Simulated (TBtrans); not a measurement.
# What passes: In chain with one H atom in line

The transmission of an In chain with one H atom in line, at zero bias (PBE in SIESTA and TBtrans, SZP basis). The grey steps count the channels that the perfect lead has open at each energy, the most that could pass. The atoms stand where they were built, without relaxation. Spin–orbit coupling is left out. Both spins are treated alike.

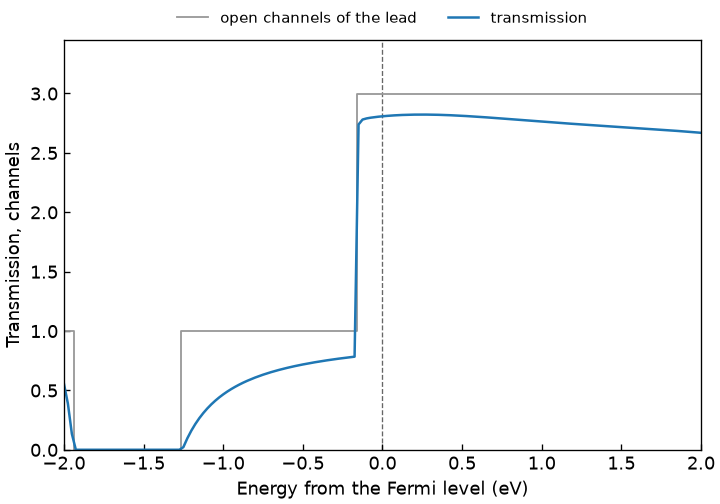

At the Fermi level the lead offers three channels for each spin, of which 2.81 get through. That makes a conductance of 2.81 G₀ (G₀ = 2e²/h). The leads are straight, evenly spaced chains, which a free chain of such atoms needn't be.

Unless a measurement is named, the values are calculated.

Measured cost: 1.4 s on 2 MPI ranks of Arm Neoverse V1, shared host (TBtrans, transmission, PBE, In10H, 11 atoms, k-mesh 1×1×2, basis SZP, transverse mesh 1×1). The earlier runs whose files it reads are not counted.
